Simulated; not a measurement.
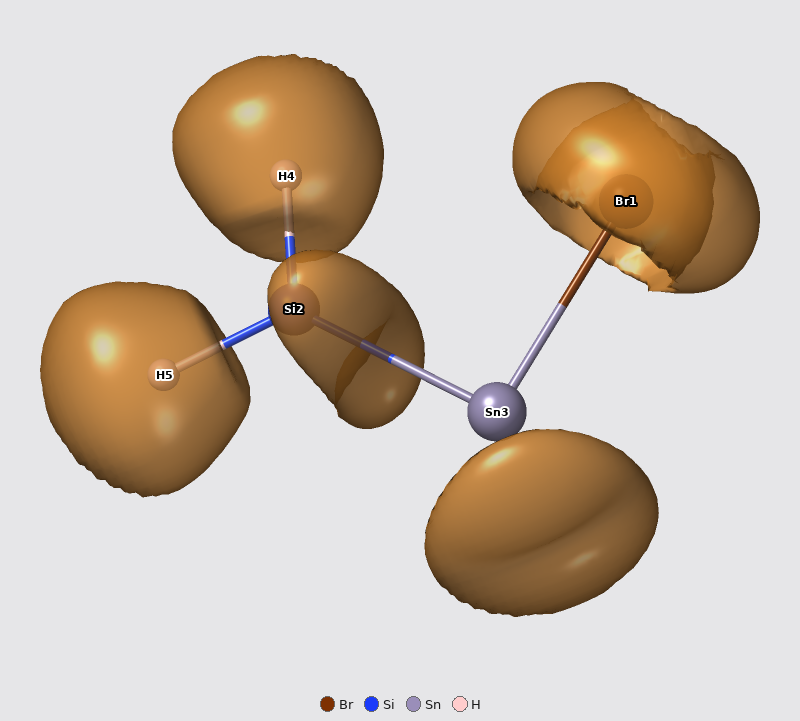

BrH2SiSn (doublet). Isosurface of the electron localisation function at 0.8 (orange), seen at a tilt. Only the valence region is drawn (cores and ρ < 0.01 e/Å³ removed).

Geometry: PBE-D3(BJ)/def2-SVP; core potentials replace the inner electrons of Sn.

The calculation used isolated molecule in a Gaussian basis; Kohn-Sham density functional theory, functional PBE0.

Input file:

```
crystal:
  periodic: [false, false, false]
  atoms:
    - {symbol: Br, position_ang: [0.194387, -1.193481, 0.005035]}
    - {symbol: Si, position_ang: [-3.422003, -0.608035, 0.244731]}
    - {symbol: Sn, position_ang: [-1.844207, -1.801134, -1.465494]}
    - {symbol: H, position_ang: [-2.996753, 0.083407, 1.518131]}
    - {symbol: H, position_ang: [-4.927768, -0.492537, 0.124648]}
basis:
  gaussian:
    orbitals: def2-TZVPD
magnetization:
  spin_polarized: true
  initial_magnetization: 1
hamiltonian:
  xc: {name: PBE0}
output:
  forces: true
  orbitals: {seedname: orbitals}
```

Run with:

```sh
dft run input.yaml --threads 1 --pin off --max-ram 2610MiB --events-out events.jsonl --progress --plain --runs-dir runs
```

Where are the electrons localised?

Answer. The ELF exceeds this value in two regions around hydrogen nuclei, one lobe of the valence shell of Si pointing towards Sn (polar bonds), one ring or bowl of non-bonding electrons around Br and one lobe on Sn, pointing away from the bonds (non-bonding electrons).

Values along some short contacts:
Sn–Br (2.59 Å): the ELF peaks at about 0.75 in the valence shell of Br, 1.0 Å from its nucleus, and drops to about 0.15 between the two atoms. Si–Sn (2.61 Å): the ELF peaks at about 0.90 between the atoms (localised, covalent bonding).

The run behind this (5 atoms in its input) took 37 s of wall time on one thread of Intel Xeon at 2.5 GHz (Skylake/Cascade Lake). The host was shared with other jobs. The program was a development build.
